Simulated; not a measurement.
**C₂H₂Cl₂Si: single-point calculation**

The run: single-point calculation of C₂H₂Cl₂Si. Method and program: PBE/def2-SVP, RKS.

The geometry was optimised with wB97X-V/def2-SVP.

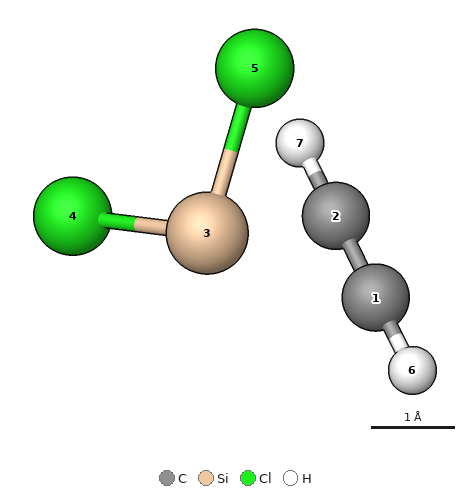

**Figure 1.** The structure (ball-and-stick view, seen at a tilt; atoms are numbered from 1 in the order of the input).

## Input
```yaml
crystal:
  periodic: [false, false, false]
  atoms:
    - symbol: C
      position_ang: [-0.477495, 1.359132, 0.945506]
    - symbol: C
      position_ang: [-0.338046, 0.286566, 1.488959]
    - symbol: Si
      position_ang: [0.364966, -0.408227, -1.398818]
    - symbol: Cl
      position_ang: [-1.023958, -1.947468, -1.074584]
    - symbol: Cl
      position_ang: [2.063556, -1.244034, -0.493592]
    - symbol: H
      position_ang: [-0.608452, 2.325152, 0.484536]
    - symbol: H
      position_ang: [-0.210871, -0.673820, 1.963194]
basis:
  gaussian: {orbitals: def2-SVP}
hamiltonian: {xc: pbe}
```

Run on 1 thread of Intel Xeon @ 2.90GHz (Ice Lake), 32 GiB of memory available, shared host.

Command:
```bash
dft run in.yaml --threads 1 --pin off --max-ram 3480MiB --events-out events.jsonl --progress --plain --runs-dir runs
```

## What the program printed
```
Functional definition: PBE
  name "PBE"
  parameter kappa = 0.804
  parameter beta = 0.06672455060314922
  exchange = pbe_x(kappa = kappa, mu = beta*pi^2/3)
  correlation = pbe_c(beta = beta)
1018 factors; their error is unknown
mean field evaluation 1: about -34995.0623 eV, gradient 4.1e1 eV
mean field evaluation 2: about -34980.0893 eV, gradient 7.5e1 eV
mean field evaluation 4: about -34999.7460 eV, gradient 7.2e0 eV
mean field evaluation 8: about -34999.8986 eV, gradient 2.2e-1 eV
mean field evaluation 16: about -34999.8346 eV, gradient 1.6e-4 eV
mean field -34999.83460660 eV, -1286.2201980524 hartree, gradient 1.3e-5 eV, S^2 0.000000; 0 other end points of the search recorded, 0 dependent functions left out
reference -34999.83463745 eV, -1286.2201991861 hartree; 31, 31 occupied and 61, 61 virtual orbitals, 1018 factors
Total energy: -34999.83463745 eV, -1286.2201991861 hartree
```

## Results in brief

| quantity | value |
| --- | --- |
| outcome | converged |
| total energy | −1286.220199 hartree |
| basis functions | 92 |
| SCF solution under orbital rotations | stable |
| wall time | 2.5 s |
| peak memory | 0.13 GiB |
